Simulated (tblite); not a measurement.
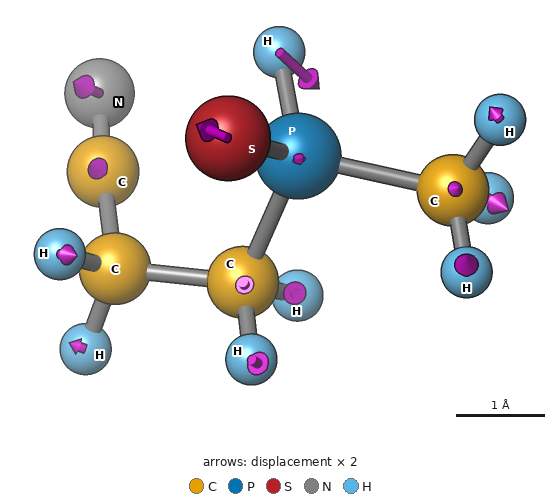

A relaxation of C4H8NPS. The starting structure is drawn; purple arrows show the displacements, 2 times their true length. The two geometries are superimposed by the best rigid fit.

Style: ball-and-stick. Shown at a tilt.

The calculation used tblite, GFN2-xTB geometry optimisation, gas phase. 

What did the optimiser do to the structure, and how much energy did it gain?

The atom that moves furthest after the best rigid fit is an H atom (0.42 Å). Largest moves by element: H 0.42 Å, S 0.29 Å, N 0.28 Å, C 0.17 Å, P 0.06 Å. Some distances before and after: P–S 1.967 → 1.930 Å, C–C 1.471 → 1.441 Å, C–P 1.819 → 1.848 Å, C–N 1.161 → 1.143 Å. Bond angles that change, for instance: C–P–H 111.1° → 101.8°, S–P–H 108.0° → 116.2°, C–P–S 112.0° → 116.3°. The energy falls by 5.86 kcal/mol in 93 geometry steps.
